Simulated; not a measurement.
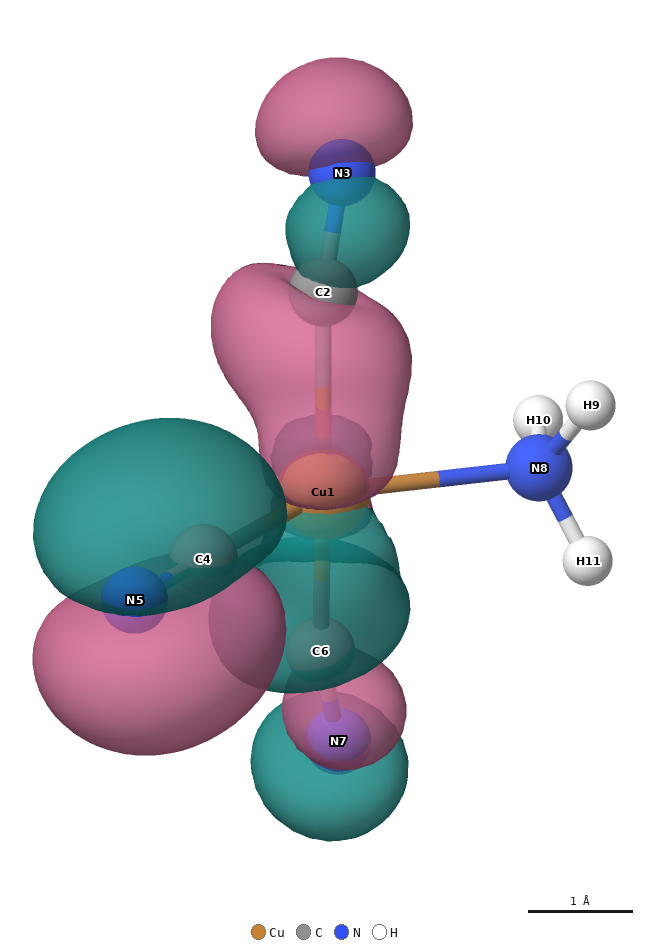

C3H3CuN4 (charge −1, doublet). The HOMO (β) at ±0.08 Å⁻³ᐟ² (teal and pink are the two phases), seen at a tilt.

Geometry: r2SCAN-D4/def2-SVPD.

Theory: UKS PBE0-D4/def2-TZVPD.

Input file:

```
crystal:
  periodic: [false, false, false]
  atoms:
    - {symbol: Cu, position_ang: [-0.004166, 0.560775, -0.237276]}
    - {symbol: C, position_ang: [1.889591, 0.304697, -0.672037]}
    - {symbol: N, position_ang: [2.993478, -0.031233, -0.877674]}
    - {symbol: C, position_ang: [0.007209, 2.393306, 0.425011]}
    - {symbol: N, position_ang: [0.012850, 3.480757, 0.859776]}
    - {symbol: C, position_ang: [-1.910232, 0.309019, -0.614937]}
    - {symbol: N, position_ang: [-3.020773, -0.024792, -0.785334]}
    - {symbol: N, position_ang: [0.005544, -1.494251, 0.423659]}
    - {symbol: H, position_ang: [0.834221, -1.712627, 0.972170]}
    - {symbol: H, position_ang: [0.034450, -2.052471, -0.426399]}
    - {symbol: H, position_ang: [-0.842192, -1.733180, 0.933021]}
basis:
  gaussian: {orbitals: def2-TZVPD, initial_orbitals: start.molden}
total_charge: -1
magnetization: {spin_polarized: true, initial_magnetization: 1}
hamiltonian: {xc: pbe0, dispersion: d4}
scf: {omitted_lower_state_checks: [starts]}
output: {orbitals: {seedname: orbitals}}
```

Run with:

```sh
dft run in.yaml --threads 4 --pin off --events-out ev --progress --plain --max-ram 4787MiB
```

### Where does this orbital lie, and at what energy?

It lies mainly on N5 (about 35 %), C4 (about 20 %), Cu1 (about 15 %), C2 (about 10 %), C6 (about 10 %) and N3 (about 5 %). Its energy is −4.42 eV.

Timing: the PBE0-D4/def2-TZVPD single point behind this (11 atoms in its input) took 28 s on 4 threads of Arm Neoverse V2. The host was shared, and the program was a development build.
